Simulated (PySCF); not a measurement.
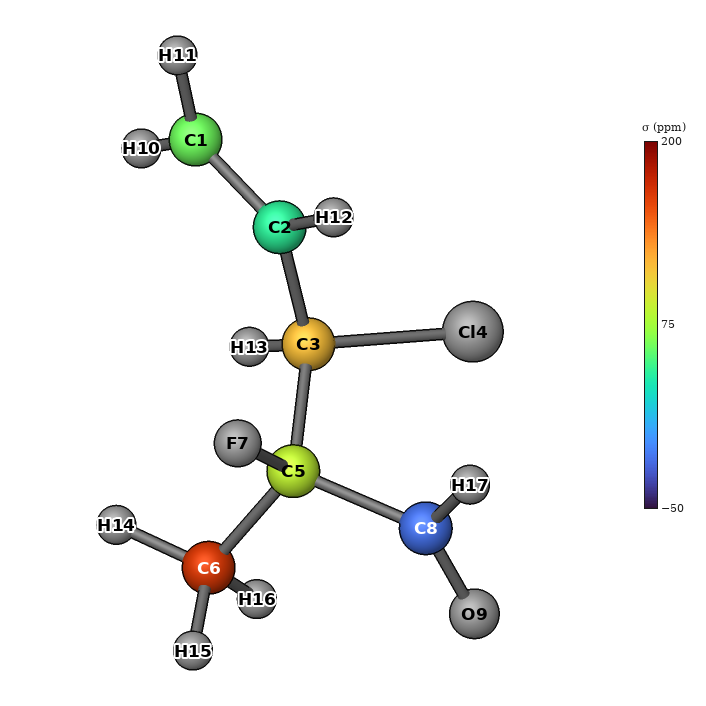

Atoms are coloured by their isotropic NMR shieldings (C only, the others grey). Geometry: an image of a reaction path computed with GFN2-xTB, not a minimum. Level of theory: GIAO PBE0/pcSseg-1 NMR shielding, non-relativistic, gas phase (PySCF 2.14.0).

Give the isotropic NMR shieldings of the C atoms atom by atom.

```tsv
atom	σ (ppm)
C1	60.5
C2	43.0
C3	114.2
C5	86.4
C6	163.6
C8	−15.0
```

The PBE0/pcSseg-1 NMR shielding run behind this (17 atoms in its input) took 25 s on one thread (processor not recorded).
